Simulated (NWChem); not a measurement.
# CH6BClOSi (SMILES CB(Cl)O[SiH3]) at 4 levels

Aim: a comparison of 4 runs (HF/STO-3G, HF/3-21G, B3LYP/6-31G*) of CH6BClOSi. 

The calculation is run with NWChem 7.3.0.

## Step 1: Starting point

The species is CH6BClOSi (11 atoms), meant as a singlet with charge 0. SMILES: `CB(Cl)O[SiH3]`. The coordinates come from a PBE0-D4/def2-TZVP relaxation. This is one conformer, not always the lowest.

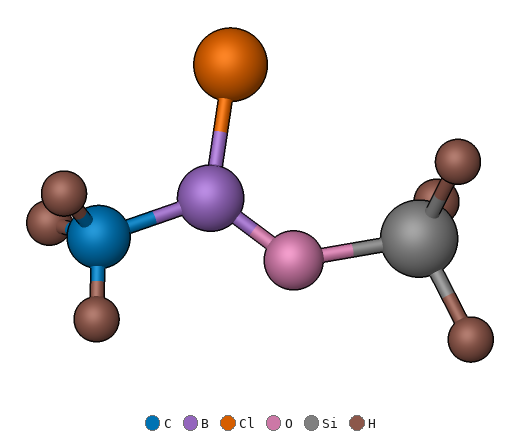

The structure, seen from a chosen angle (carbon blue, boron purple, chlorine orange, oxygen pink, silicon grey, hydrogen brown).

## Step 2: Energy and gradient at HF/STO-3G (run 1)

calc.nw

```
start calc
title "CH6BClOSi gradient"
memory total 2200 mb
charge 0
geometry units angstroms noautosym nocenter noautoz
C       -0.740100      -0.988100       1.672800
B        0.029100      -0.554500       0.390200
Cl       1.265000      -1.654000      -0.295400
O       -0.190400       0.615400      -0.232500
Si       0.484200       1.305500      -1.588900
H       -0.039200      -1.171600       2.492800
H       -1.466400      -0.238800       1.989700
H       -1.258700      -1.936600       1.504400
H       -0.192800       2.612200      -1.750900
H        1.939200       1.503700      -1.388700
H        0.235400       0.449600      -2.772900
end
basis spherical bse
* library STO-3G
end
scf
thresh 1e-08
maxiter 80
print medium
end
task scf gradient
```

On the command line:

```
$ nwchem calc.nw > calc.out
```

What it wrote:

```text
[...]
  functions       =    39
[...]
  wavefunction    = RHF
[...]
         Total SCF energy =   -879.454635448266
      One-electron energy =  -1750.727663381860
      Two-electron energy =    604.007452519291
 Nuclear repulsion energy =    267.265575414303
        Time for solution =      3.0s
[...]
                         RHF ENERGY GRADIENTS
    atom               coordinates                        gradient
                 x          y          z           x          y          z
   1 C      -1.398586  -1.867238   3.161134    0.006430   0.011400  -0.016957
   2 B       0.054991  -1.047853   0.737371    0.012304  -0.056864   0.028252
   3 Cl      2.390503  -3.125607  -0.558225   -0.013003   0.013076   0.006069
   4 O      -0.359804   1.162937  -0.439361   -0.001452   0.041420  -0.029827
   5 Si      0.915005   2.467037  -3.002586   -0.015418  -0.017268   0.032135
   6 H      -0.074077  -2.214003   4.710709    0.005355  -0.003379   0.004722
   7 H      -2.771094  -0.451267   3.759988   -0.004330   0.004929   0.001582
   8 H      -2.378598  -3.659643   2.842904   -0.001469  -0.007637  -0.000818
   9 H      -0.364339   4.936342  -3.308721   -0.014108   0.027439  -0.003544
  10 H       3.664557   2.841581  -2.624262    0.030504   0.004358   0.003543
  11 H       0.444841   0.849621  -5.240021   -0.004814  -0.017475  -0.025157
[...]
```

Wall time 5.1 s (1 thread of Intel Xeon Platinum 8488C (Sapphire Rapids), shared host); peak memory 0.099 GiB.

## Step 3: Energy and forces at HF/3-21G (run 2)

calc.nw

```
start calc
memory 2200 mb
charge 0

geometry noautosym nocenter noautoz
 C       -0.740100      -0.988100       1.672800
 B        0.029100      -0.554500       0.390200
 Cl       1.265000      -1.654000      -0.295400
 O       -0.190400       0.615400      -0.232500
 Si       0.484200       1.305500      -1.588900
 H       -0.039200      -1.171600       2.492800
 H       -1.466400      -0.238800       1.989700
 H       -1.258700      -1.936600       1.504400
 H       -0.192800       2.612200      -1.750900
 H        1.939200       1.503700      -1.388700
 H        0.235400       0.449600      -2.772900
end

basis spherical bse
 * library 3-21G
end

scf
 thresh 1e-08
 maxiter 80
end

task scf gradient
```

On the command line:

```
$ nwchem calc.nw > calc.out
```

What it wrote:

```text
[...]
  functions       =    65
[...]
  wavefunction    = RHF
[...]
         Total SCF energy =   -884.976900944123
      One-electron energy =  -1754.014445827687
      Two-electron energy =    601.771969469260
 Nuclear repulsion energy =    267.265575414303
        Time for solution =      3.9s
[...]
                         RHF ENERGY GRADIENTS
    atom               coordinates                        gradient
                 x          y          z           x          y          z
   1 C      -1.398586  -1.867238   3.161134    0.001225   0.005753  -0.006013
   2 B       0.054991  -1.047853   0.737371    0.024007  -0.006589  -0.024583
   3 Cl      2.390503  -3.125607  -0.558225   -0.018416   0.016675   0.010002
   4 O      -0.359804   1.162937  -0.439361    0.002112   0.006527  -0.007572
   5 Si      0.915005   2.467037  -3.002586   -0.006059  -0.021201   0.023631
   6 H      -0.074077  -2.214003   4.710709    0.003280  -0.000931   0.001640
   7 H      -2.771094  -0.451267   3.759988   -0.004087   0.003265   0.002541
   8 H      -2.378598  -3.659643   2.842904   -0.000619  -0.003368  -0.001528
   9 H      -0.364339   4.936342  -3.308721   -0.001682   0.000759   0.001486
  10 H       3.664557   2.841581  -2.624262    0.000676  -0.000107   0.000652
  11 H       0.444841   0.849621  -5.240021   -0.000436  -0.000783  -0.000257
[...]
```

It took 6.6 s on 1 thread of Intel Xeon Platinum 8488C (Sapphire Rapids), shared host; peak memory 0.099 GiB.

Run 3 isn't shown in full; the table further down has it.

## Step 4: Energy and forces at B3LYP/6-31G(d) (Cartesian functions) (run 4)

calc.xyz

```xyz
11
CH6BClOSi
C     -0.740100    -0.988100     1.672800
B      0.029100    -0.554500     0.390200
Cl     1.265000    -1.654000    -0.295400
O     -0.190400     0.615400    -0.232500
Si     0.484200     1.305500    -1.588900
H     -0.039200    -1.171600     2.492800
H     -1.466400    -0.238800     1.989700
H     -1.258700    -1.936600     1.504400
H     -0.192800     2.612200    -1.750900
H      1.939200     1.503700    -1.388700
H      0.235400     0.449600    -2.772900
```

calc.nw

```
start calc
title "CH6BClOSi"
memory stack 880 mb heap 220 mb global 1100 mb

geometry noautosym nocenter noautoz
load calc.xyz
end

basis
* library 6-31G*
end

dft
xc b3lyp
grid fine
convergence energy 1e-08
iterations 100
mulliken
end

task dft gradient
```

On the command line:

```
$ nwchem calc.nw > calc.out
```

What it wrote:

```text
[...]
          Wavefunction type:  closed shell.
          No. of atoms     :    11
          No. of electrons :    56
[...]
          Charge           :     0
          Spin multiplicity:     1
[...]
          AO basis - number of functions:    95
[...]
              XC Information
              --------------
                         B3LYP Method XC Potential
                     Hartree-Fock (Exact) Exchange  0.200
                        Slater Exchange Functional  0.800 local
                    Becke 1988 Exchange Functional  0.720 non-local
              Lee-Yang-Parr Correlation Functional  0.810
                  VWN I RPA Correlation Functional  0.190 local
[...]
 d= 0,ls=0.0,diis     1   -891.5377757211 -1.16D+03  1.30D-02  8.71D-01     3.0
[...]
 d= 0,ls=0.0,diis    10   -891.6233361827 -1.26D-09  3.21D-07  1.89D-09    25.4
         Total DFT energy =     -891.623336182736
      One electron energy =    -1760.365669152791
           Coulomb energy =      671.100538842668
    Exchange-Corr. energy =      -69.623781286915
 Nuclear repulsion energy =      267.265575414303
[...]
  wavefunction    = closed shell
                         DFT ENERGY GRADIENTS
    atom               coordinates                        gradient
                 x          y          z           x          y          z
   1 C      -1.398586  -1.867238   3.161134    0.000703   0.000735  -0.001511
   2 B       0.054991  -1.047853   0.737371    0.001955  -0.001379  -0.001377
   3 Cl      2.390503  -3.125607  -0.558225   -0.005763   0.006091   0.002468
   4 O      -0.359804   1.162937  -0.439361    0.005316   0.000296  -0.006767
   5 Si      0.915005   2.467037  -3.002586   -0.003700  -0.004865   0.008261
   6 H      -0.074077  -2.214003   4.710709   -0.000986   0.000237  -0.002072
   7 H      -2.771094  -0.451267   3.759988    0.001578  -0.001329  -0.000908
   8 H      -2.378598  -3.659643   2.842904    0.001500   0.001817  -0.000067
   9 H      -0.364339   4.936342  -3.308721   -0.000166  -0.000465   0.000553
  10 H       3.664557   2.841581  -2.624262   -0.000426  -0.000703   0.000543
  11 H       0.444841   0.849621  -5.240021   -0.000011  -0.000435   0.000876
[...]
```

Run time: 39 s. Hardware: 1 thread of Intel Xeon Platinum 8488C (Sapphire Rapids), shared host; peak memory 0.13 GiB.

## Step 5: All runs side by side

```csv
run,level,iteration cap,module,energy (Eh),dipole moment (D),HOMO energy (eV),LUMO energy (eV),wall time
1,HF/STO-3G,80,scf,-879.454635,2.38,-9.94,7.89,5.1 s
2,HF/3-21G,80,scf,-884.976901,1.61,-12.21,3.96,6.6 s
3,B3LYP/6-31G* (spherical functions),100,dft,-891.616302,1.09,-8.42,-0.06,38 s
4,B3LYP/6-31G* (Cartesian functions),100,dft,-891.623336,1.08,-8.42,-0.06,39 s
```

## Step 6: Outcome

| quantity | value |
| --- | --- |
| run 4: total energy | -891.62334 Eh |
| run 4: dipole moment | 1.08 D |
| run 4: HOMO energy | -8.42 eV |
| run 4: LUMO energy | -0.06 eV |
| run 4: HOMO–LUMO gap | 8.36 eV |
| run 4: largest force on an atom | 0.528 eV/Å |

What this shows: The dipole moment (its size) runs from 1.08 D (B3LYP/6-31G*) to 2.38 D (HF/STO-3G). The two ends differ in method and basis. The HOMO–LUMO gap runs from 8.36 eV (B3LYP/6-31G*) to 17.83 eV (HF/STO-3G). In run 1 the basis is minimal, so the values are rough. All runs together took 89 s, the longest 39 s.
